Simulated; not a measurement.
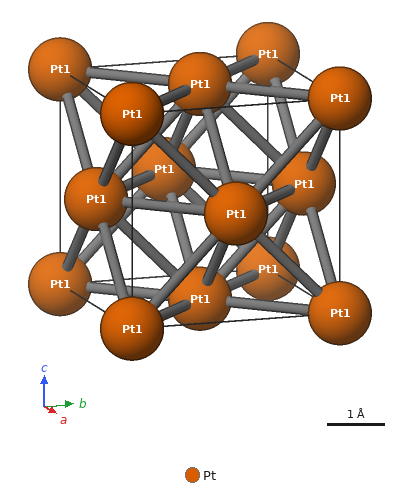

**Figure 1.** The starting structure (ball-and-stick view of the cell 4 times as large as that of the calculation, set on its symmetry axes, seen slightly off an axis; atoms are numbered from 1 in the order of the input). Near neighbours in the crystal (not all of them lie inside the picture): Pt has 12 Pt at 2.77 Å.

# Pt: geometry relaxation

The run: geometry relaxation of Pt (Fm-3m, 1 atom in the cell). Method and program: DFT, LDA, PAW with the program's default frozen-core files, scalar-relativistic, no spin polarisation.

The structure was built on a prototype by a generator; it need not be a known phase. It belongs to a series of runs on one base structure; here: bulk cell relaxed. Figures and captions count atoms from 1; the log counts them from 0 in places.

Input:
```yaml
crystal:
  lattice:
    - [0.0, 1.9613408845, 1.9613408845]
    - [1.9613408845, 0.0, 1.9613408845]
    - [1.9613408845, 1.9613408845, 0.0]
  atoms:
    - { symbol: Pt, position: [0.0, 0.0, 0.0] }
kpoints:
  mp_grid: { grid: [19, 19, 19] }
scf:
  occupations: { method: fermi_dirac, width: 0.05 }
hamiltonian:
  xc: lda
  pseudopotentials: { kind: paw }
output:
  forces: true
  stress: true
  write_density: true
  write_potential: true
  elf: true
  volumetric_format: npy
relax:
  f_tol: 0.005
  max_steps: 40
  cell: {}
```

Launch command:
```bash
dft run input.yaml --threads 2 --pin off --max-ram 4096MiB --backend cpu --events-out ev --progress --plain --runs-dir out
```

What the program printed:
```
Engine: dft, x86_64-unknown-linux-gnu
Pseudopotentials: kind: paw
Pseudopotential: Pt, paw, valence charge 18, recommended cutoff 420 eV (normal), Pt.paw
Functional definition: SPW92
  exchange = slater_x
  correlation = pw_c
Crystal: 1 atoms, lattice volume = 15.090 Å³
Basis set: ecut = 420 eV, 283 PW (Γ)
Bands: 13, of which v1, the nominal top of the filled ones, is band 9 counted from 1 (8 counted from 0)
Symmetry: 48 space group operations
Space group: Fm-3m (ITA 225), of the structure as read, at distance tolerance 2.5e-5 Å
k-points: 220 of 6859
Non-local potential: Pt, projectors of the file, l = 0: 3, l = 1: 2, l = 2: 2, l = 3: 1
PAW form: soft (Blöchl's): semilocal exchange-correlation on the pseudo side does not see the compensation charge
PAW frozen core: Pt, regenerated for the run's functional, and the local potential with it (the file was generated under x = pbe(κ = 0.804, μ = 0.2195149727645171), c = pbe(β = 0.06672455060314922))
PAW one-centre angular grid: Pt, 590 points (default); XC on 64 Gauss nodes
Initial density: superposition of atomic densities (neutral atoms: chi_scale 0, normalization atom), corrected by the library's trained network
Initial wavefunctions: pseudopotential atomic-orbital guess
Functional: x = slater, c = lda
SCF iter   1: F=—  HF=-12244.990978 eV  |F-HF|=—  |Δ(HF+E_count)|=         —  Δρ=7.00e-3  dr2=3.18e-3  ethr=1.77e-3  ⟨swp⟩=5.1  Hψ=16138  notcnv=0
preconditioner: auto → none  [metal: Δε(μ)=0.007 eV  Ē_g=14.186 eV  σ=0.050 eV  W_gap=0.03  n_scr=8 (ndim 8)  ℏωp=30.2 eV  f_vac=0.000  D(μ)=2.02/eV (n_scr^D=26)  sad-step TF]
SCF iter   2: F=—  HF=-12244.989950 eV  |F-HF|=—  |Δ(HF+E_count)|=   1.03e-3  Δρ=3.50e-3  dr2=6.43e-4  ethr=1.77e-5  ⟨swp⟩=1.4  Hψ=4900  notcnv=0
SCF iter   3: F=—  HF=-12244.989801 eV  |F-HF|=—  |Δ(HF+E_count)|=   1.48e-4  Δρ=2.80e-4  dr2=2.08e-6  ethr=3.57e-6  ⟨swp⟩=2.4  Hψ=3819  notcnv=0
SCF iter   4: F=—  HF=-12244.989802 eV  |F-HF|=—  |Δ(HF+E_count)|=   7.57e-7  Δρ=3.39e-5  dr2=5.54e-8  ethr=1.16e-8  ⟨swp⟩=2.3  Hψ=4647  notcnv=0
iter 5 did not close the SCF: its close was put off for the readings that it lacked (scf_convergence_deferred on its scf_iter line)
SCF iter   5: F=-12244.989802 eV  HF=-12244.989802 eV  |F-HF|=2.26e-10  |Δ(HF+E_count)|=   1.25e-7  Δρ=3.09e-6  dr2=4.13e-10  ethr=3.08e-10  ⟨swp⟩=2.6  Hψ=4566  notcnv=0
SCF iter   6: F=-12244.989802 eV  HF=-12244.989802 eV  |F-HF|=4.37e-11  |Δ(HF+E_count)|=  1.51e-10  Δρ=7.16e-7  dr2=5.19e-11  ethr=2.30e-12  ⟨swp⟩=3.9  Hψ=13121  notcnv=0
SCF 1 converged in 6 iterations: F = -12244.989802 eV  dr2 = 5.19e-11
  greatest PAW one-centre occupation: 1.000 electrons in one spin orbital (limit 2), on the Pt atom at site 0 (counted from 0), in its partial waves of l = 0
relax step   1: F+E_penalty+E_count = -12244.98980236 eV  Δ(F+E_penalty+E_count) = +0.000e0 eV  max|allowed force component| = 0.000e0 eV/Å  Δτ_max = 0.0000 Å  P = -6.399 GPa  Ω = 15.090 Å³  (6 SCF iters, dr2 threshold 1.00e-7 eV, accepted)
Crystal: 1 atoms, lattice volume = 14.159 Å³
Initial density: handed on by an earlier stage of this run
Initial wavefunctions: those handed on with the density
iter 1 solved again at ethr=7.85e-6 eV; its pass at ethr=3.10e-3 eV (dr2=1.41e-3 eV) is discarded
SCF iter   1: F=—  HF=-12244.971519 eV  |F-HF|=—  |Δ(HF+E_count)|=         —  Δρ=4.57e-3  dr2=1.39e-3  ethr=7.85e-6  ⟨swp⟩=1.0  Hψ=19727  notcnv=0
preconditioner: auto → none  [metal: Δε(μ)=0.013 eV  Ē_g=14.929 eV  σ=0.050 eV  W_gap=0.07  n_scr=8 (ndim 8)  ℏωp=31.2 eV  f_vac=0.000  D(μ)=1.81/eV (n_scr^D=26)]
SCF iter   2: F=—  HF=-12244.971255 eV  |F-HF|=—  |Δ(HF+E_count)|=   2.64e-4  Δρ=2.14e-3  dr2=1.97e-4  ethr=7.74e-6  ⟨swp⟩=2.4  Hψ=3823  notcnv=0
SCF iter   3: F=—  HF=-12244.971249 eV  |F-HF|=—  |Δ(HF+E_count)|=   6.39e-6  Δρ=5.55e-4  dr2=2.40e-5  ethr=1.09e-6  ⟨swp⟩=2.4  Hψ=4971  notcnv=0
SCF iter   4: F=—  HF=-12244.971246 eV  |F-HF|=—  |Δ(HF+E_count)|=   3.14e-6  Δρ=5.44e-5  dr2=1.16e-7  ethr=1.33e-7  ⟨swp⟩=2.1  Hψ=3830  notcnv=0
SCF iter   5: F=-12244.971246 eV  HF=-12244.971246 eV  |F-HF|=5.57e-10  |Δ(HF+E_count)|=   6.57e-8  Δρ=4.25e-6  dr2=6.95e-10  ethr=5.56e-10  ⟨swp⟩=6.7  Hψ=13924  notcnv=0
SCF 2 converged in 5 iterations: F = -12244.971246 eV  dr2 = 6.95e-10
relax step   2: F+E_penalty+E_count = -12244.97124557 eV  Δ(F+E_penalty+E_count) = +1.856e-2 eV  max|allowed force component| = 0.000e0 eV/Å  Δτ_max = 0.0000 Å  P = +14.250 GPa  Ω = 14.159 Å³  energy of the carried Pulay correction = +2.814e-4 eV  (5 SCF iters, dr2 threshold 1.00e-7 eV, rejected (line search))
Crystal: 1 atoms, lattice volume = 14.789 Å³
iter 1 solved again at ethr=2.76e-6 eV; its pass at ethr=3.10e-3 eV (dr2=4.96e-4 eV) is discarded
SCF iter   1: F=—  HF=-12244.996706 eV  |F-HF|=—  |Δ(HF+E_count)|=         —  Δρ=3.10e-3  dr2=6.53e-4  ethr=2.76e-6  ⟨swp⟩=2.0  Hψ=21113  notcnv=0
preconditioner: auto → none  [metal: Δε(μ)=0.008 eV  Ē_g=14.438 eV  σ=0.050 eV  W_gap=0.04  n_scr=8 (ndim 8)  ℏωp=30.5 eV  f_vac=0.000  D(μ)=1.97/eV (n_scr^D=26)]
SCF iter   2: F=—  HF=-12244.996594 eV  |F-HF|=—  |Δ(HF+E_count)|=   1.13e-4  Δρ=1.49e-3  dr2=1.02e-4  ethr=2.76e-6  ⟨swp⟩=2.3  Hψ=3767  notcnv=0
SCF iter   3: F=—  HF=-12244.996590 eV  |F-HF|=—  |Δ(HF+E_count)|=   3.35e-6  Δρ=3.85e-4  dr2=1.57e-5  ethr=5.67e-7  ⟨swp⟩=2.4  Hψ=4864  notcnv=0
SCF iter   4: F=—  HF=-12244.996586 eV  |F-HF|=—  |Δ(HF+E_count)|=   4.23e-6  Δρ=4.07e-5  dr2=5.56e-8  ethr=8.74e-8  ⟨swp⟩=2.0  Hψ=3885  notcnv=0
SCF iter   5: F=—  HF=-12244.996585 eV  |F-HF|=—  |Δ(HF+E_count)|=   1.48e-6  Δρ=2.13e-6  dr2=5.94e-10  ethr=3.09e-10  ⟨swp⟩=2.1  Hψ=3738  notcnv=0
SCF iter   6: F=-12244.996585 eV  HF=-12244.996585 eV  |F-HF|=7.28e-12  |Δ(HF+E_count)|=  1.40e-10  Δρ=2.91e-7  dr2=9.76e-12  ethr=1.00e-12  ⟨swp⟩=4.1  Hψ=13298  notcnv=0
SCF 3 converged in 6 iterations: F = -12244.996585 eV  dr2 = 9.76e-12
relax step   3: F+E_penalty+E_count = -12244.99658476 eV  Δ(F+E_penalty+E_count) = -6.782e-3 eV  max|allowed force component| = 0.000e0 eV/Å  Δτ_max = 0.0000 Å  P = -0.593 GPa  Ω = 14.789 Å³  energy of the carried Pulay correction = +8.915e-5 eV  (6 SCF iters, accepted)
Crystal: 1 atoms, lattice volume = 14.760 Å³
iter 1 solved again at ethr=7.06e-9 eV; its pass at ethr=3.10e-3 eV (dr2=1.27e-6 eV) is discarded
SCF iter   1: F=—  HF=-12244.996647 eV  |F-HF|=—  |Δ(HF+E_count)|=         —  Δρ=1.38e-4  dr2=1.45e-6  ethr=7.06e-9  ⟨swp⟩=2.0  Hψ=18355  notcnv=0
preconditioner: auto → none  [metal: Δε(μ)=0.008 eV  Ē_g=14.453 eV  σ=0.050 eV  W_gap=0.04  n_scr=8 (ndim 8)  ℏωp=30.6 eV  f_vac=0.000  D(μ)=1.96/eV (n_scr^D=26)]
SCF iter   2: F=—  HF=-12244.996647 eV  |F-HF|=—  |Δ(HF+E_count)|=   3.02e-7  Δρ=6.62e-5  dr2=2.04e-7  ethr=7.06e-9  ⟨swp⟩=2.2  Hψ=3806  notcnv=0
SCF iter   3: F=-12244.996646 eV  HF=-12244.996646 eV  |F-HF|=6.76e-9  |Δ(HF+E_count)|=   1.69e-8  Δρ=2.02e-5  dr2=2.68e-8  ethr=5.56e-10  ⟨swp⟩=6.9  Hψ=14255  notcnv=0
SCF 4 converged in 3 iterations: F = -12244.996646 eV  dr2 = 2.68e-8
relax step   4: F+E_penalty+E_count = -12244.99664648 eV  Δ(F+E_penalty+E_count) = -6.172e-5 eV  max|allowed force component| = 0.000e0 eV/Å  Δτ_max = 0.0000 Å  P = -0.005 GPa  Ω = 14.760 Å³  energy of the carried Pulay correction = +9.765e-5 eV  (3 SCF iters, dr2 threshold 1.00e-7 eV, accepted)
Initial wavefunctions: pseudopotential atomic-orbital guess (no wavefunctions were taken with the density)
iter 1 solved again at ethr=2.90e-8 eV; its pass at ethr=3.10e-3 eV (dr2=5.21e-6 eV) is discarded
SCF iter   1: F=—  HF=-12244.996549 eV  |F-HF|=—  |Δ(HF+E_count)|=         —  Δρ=4.80e-5  dr2=7.33e-8  ethr=2.90e-8  ⟨swp⟩=2.8  Hψ=23035  notcnv=0
preconditioner: auto → none  [metal: Δε(μ)=0.008 eV  Ē_g=14.454 eV  σ=0.050 eV  W_gap=0.04  n_scr=8 (ndim 8)  ℏωp=30.6 eV  f_vac=0.000  D(μ)=1.96/eV (n_scr^D=26)]
SCF iter   2: F=—  HF=-12244.996549 eV  |F-HF|=—  |Δ(HF+E_count)|=   3.72e-8  Δρ=2.16e-5  dr2=1.34e-8  ethr=4.07e-10  ⟨swp⟩=1.4  Hψ=3220  notcnv=0
SCF iter   3: F=—  HF=-12244.996549 eV  |F-HF|=—  |Δ(HF+E_count)|=   2.07e-9  Δρ=1.96e-6  dr2=3.81e-10  ethr=7.45e-11  ⟨swp⟩=2.9  Hψ=4745  notcnv=0
SCF iter   4: F=-12244.996549 eV  HF=-12244.996549 eV  |F-HF|=3.64e-12  |Δ(HF+E_count)|=  1.27e-10  Δρ=6.59e-7  dr2=9.24e-12  ethr=1.00e-12  ⟨swp⟩=4.0  Hψ=13245  notcnv=0
SCF 5 converged in 4 iterations: F = -12244.996549 eV  dr2 = 9.24e-12
relax step   5: F+E_penalty+E_count = -12244.99654925 eV  Δ(F+E_penalty+E_count) = +9.723e-5 eV  max|allowed force component| = 0.000e0 eV/Å  Δτ_max = 0.0000 Å  P = -0.002 GPa  Ω = 14.760 Å³  stress off target by 2.05e-3 GPa  SCF on the basis re-selected at this cell (its energy is not comparable with the rows above)  (4 SCF iters)
```

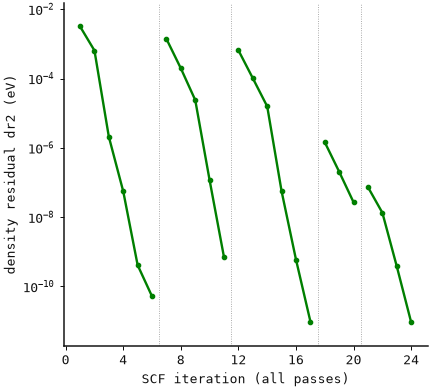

**Figure 2.** Convergence of the self-consistent field: density residual dr2 against the SCF iteration. The dotted lines part the SCF passes of the relaxation: geometry steps, rejected trials and re-solves on a re-selected basis. The 5 passes take 3 to 6 iterations each, 24 in all.

```
basis re-selected at this cell: Δ(F+E_penalty+E_count) = +9.723e-5 eV, ΔP = +0.003 GPa vs the last step (what re-selecting the basis moved, of the pressure what is left beyond the Pulay correction that the steps carried, after the strain that the cell walked since its last selection, with what the two solves' SCF thresholds leave and, on support functions, any second-order correction that the steps lacked; it is no measure of the basis error at this ecutwfc). This SCF's stress stands 2.05e-3 GPa from its target on what of the cell is left free (relax.cell.stress_tol is 5.00e-2 GPa) and its largest allowed force component is 0.00e0 eV/Å (relax.f_tol is 5.00e-3 eV/Å): within both
SCF converged after 4 iterations
Free energy (F): -12244.996549 eV
Harris-Foulkes:  -12244.996549 eV  (|F-HF|=3.64e-12)
Internal energy: -12244.980927 eV  (E = F + TS)
E sigma→0 (E₀):  -12244.988738 eV
Entropy (-TS):   -0.015622 eV (-15.622 meV/atom)
Fermi energy:    23.702027 eV
--- Per-component energies (eV) ---
  E_band       = -125.204387
  E_kinetic    = 639.302265
  E_local      = -1439.617868  (includes V_loc(G=0)·N_el)
  E_nonlocal   = 206.850694
  E_hartree    = 533.273402
  E_xc         = -260.901662
  E_vxc        = -303.408129  (∫ρ·V_xc dr)
  E_paw        = -9177.670152  (= ΣΔE_a)
  E_vpaw       = -294.878227  (= ΣTr[D̂ρ^β])
  E_aug_tail   = 0.000161  (compensation charges beyond the density's cutoff)
  E_ewald      = -2746.681636
  E_core_change = 0.463869  (= ΣΔE_core)
  E_smearing   = -0.015622  (= −TS)
  E_closure    = -0.000000  (closes the sum)
  Σ components = -12244.996549   (vs F -12244.996549, Δ=0.00e0)
--- Forces (eV/Å), atoms counted from 1 ---
  atom   1  Pt    -0.00000000    -0.00000000     0.00000000
  max |Σ_I F_I| component: 1.64e-31 eV/Å
--- Stress (GPa, compression-positive) ---
       -0.002052      -0.000000      -0.000000
       -0.000000      -0.002052      -0.000000
       -0.000000      -0.000000      -0.002052
  P = ⅓ Tr σ = -0.0021 GPa (-0.021 kbar)
--- Band table (eV; the first three rows and the last of 220) ---
  k-point 0: bands = ["-75.0042", "-28.8752", "-28.8752", "-28.8752", "13.1714", "19.7530", "19.7530", "19.7530", "22.0246", "22.0246", "38.2902", "43.2964", "43.2964"]
  k-point 1: bands = ["-75.0032", "-28.8896", "-28.8773", "-28.8773", "13.2863", "19.7005", "19.7997", "19.7997", "21.9977", "21.9977", "38.4709", "42.6974", "43.4729"]
  k-point 2: bands = ["-75.0003", "-28.9308", "-28.8832", "-28.8832", "13.6214", "19.5635", "19.9240", "19.9240", "21.9372", "21.9372", "38.9704", "41.4100", "43.9881"]
  k-point 219: bands = ["-74.9552", "-29.2275", "-29.2078", "-29.0691", "17.8320", "18.7336", "19.1912", "21.6496", "24.1728", "30.5574", "31.8273", "32.5899", "36.1417"]
--- Relaxed structure (4 steps of the walk, 3 accepted, 1 SCFs on fresh bases) ---
  F+E_penalty+E_count = -12244.99654925 eV   max|allowed force component| = 0.000e0 eV/Å   (the final SCF, on the basis selected at the relaxed cell)
  cell:  # Å, volume = 14.7603 Å³
    - [4.299220033777146e-35, 1.9469498731359411, 1.9469498731359411]
    - [1.9469498731359411, -4.936141537889093e-35, 1.9469498731359411]
    - [1.9469498731359411, 1.9469498731359411, -5.732293537007539e-35]
  atoms:
    - { symbol: Pt, position: [0.0, 0.0, 0.0] }
```

File rho_z.tsv:
```
# z_ang	rho[e/angstrom^3]
# format = dft-planar-average/11
# lattice	0.000000000	1.946949873	1.946949873
# lattice	1.946949873	-0.000000000	1.946949873
# lattice	1.946949873	1.946949873	-0.000000000
# sites	1
# site	78	0.000000000	0.000000000	0.000000000
0.000000	2.376430e0
0.137670	2.308941e0
0.275340	2.111887e0
0.413010	1.807038e0
0.550681	1.440803e0
0.688351	1.076125e0
0.826021	7.688292e-1
0.963691	5.498994e-1
1.101361	4.194497e-1
1.239031	3.554468e-1
1.376701	3.365318e-1
1.514372	3.554468e-1
1.652042	4.194497e-1
1.789712	5.498994e-1
1.927382	7.688292e-1
2.065052	1.076125e0
2.202722	1.440803e0
2.340392	1.807038e0
2.478063	2.111887e0
2.615733	2.308941e0
```

Trajectory as extended XYZ (Å, eV, eV/Å), 5 frames, from step=1 to step=5:
```
1
Lattice="0.0000 1.9613 1.9613 1.9613 0.0000 1.9613 1.9613 1.9613 0.0000" Properties=species:S:1:pos:R:3:forces:R:3 step=1 energy=-12244.98980 pressure_GPa=-6.40
Pt    0.0000    0.0000    0.0000    0.0000   0.0000   0.0000
1
Lattice="0.0000 1.9201 1.9201 1.9201 0.0000 1.9201 1.9201 1.9201 0.0000" Properties=species:S:1:pos:R:3:forces:R:3 step=2 energy=-12244.97125 pressure_GPa=14.25 accepted=F
Pt    0.0000    0.0000    0.0000    0.0000   0.0000   0.0000
1
Lattice="0.0000 1.9482 1.9482 1.9482 0.0000 1.9482 1.9482 1.9482 0.0000" Properties=species:S:1:pos:R:3:forces:R:3 step=3 energy=-12244.99659 pressure_GPa=-0.59
Pt    0.0000    0.0000    0.0000    0.0000   0.0000   0.0000
1
Lattice="0.0000 1.9469 1.9469 1.9469 0.0000 1.9469 1.9469 1.9469 0.0000" Properties=species:S:1:pos:R:3:forces:R:3 step=4 energy=-12244.99665 pressure_GPa=-0.01
Pt    0.0000    0.0000    0.0000    0.0000   0.0000   0.0000
1
Lattice="0.0000 1.9469 1.9469 1.9469 0.0000 1.9469 1.9469 1.9469 0.0000" Properties=species:S:1:pos:R:3:forces:R:3 step=5 energy=-12244.99655 pressure_GPa=-0.00
Pt    0.0000    0.0000    0.0000    0.0000   0.0000   0.0000
```

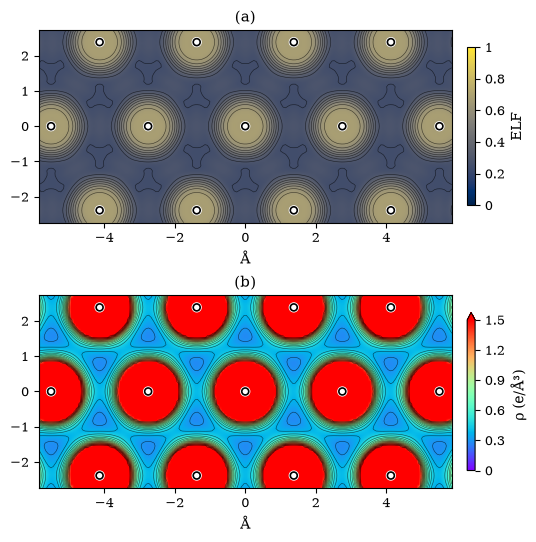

**Figure 3.** (a) electron localisation function; (b) valence charge density (pseudo) on the (111) plane of the conventional cell. Circles mark the nuclei in the plane (Pt). Atoms in the plane: Pt. Pt–Pt (2.75 Å): ρ is about 0.4 e/Å³ halfway; the ELF is about 0.30 at the midpoint; no localised pair between them. Away from the nuclei the density in this plane falls to 0.28 e/Å³ at its lowest. The strong features right at Pt lie inside the PAW spheres (semicore, d or f shells) and say nothing about bonding. In a PAW calculation such maps are meaningful between the atoms, not at the nuclei.

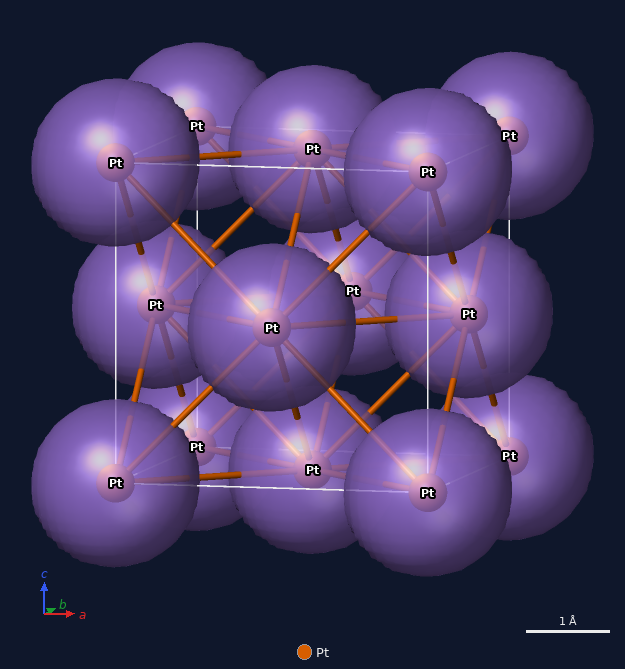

**Figure 4.** Isosurface of the valence pseudo-density at 0.8 e/Å³ (purple), seen slightly off an axis. Sticks mark near contacts. The outline is the cell set on symmetry axes. At this value the density breaks into separate islands; it holds about 75 % of the electrons treated as valence (semicore included). It is pinched off along the Pt–Pt (2.75 Å) contacts. On the grid the lowest density along these lines, outside the cores, is 0.4 e/Å³ (Pt–Pt, 2.75 Å).

Summary:

```tsv
quantity	value
outcome	converged
space group (tolerance 0.01 Å)	Fm-3m (225)
electrons treated	18
free energy	−12244.9965 eV
Fermi energy	23.702 eV
pressure	0.00 GPa
final volume	14.76 Å³
largest force (length of the vector) at the end	under 0.001 eV/Å
final cell	a = 2.753 Å, b = 2.753 Å, c = 2.753 Å, α = 60.00°, β = 60.00°, γ = 60.00°
hardware	2 threads of Intel Xeon (Granite Rapids), 64 GiB of memory available, shared host
wall time	3.1 s (CPU time 5.4 s)
peak memory	0.38 GiB
```

Notes:

Spin–orbit coupling is left out, which matters for Pt.
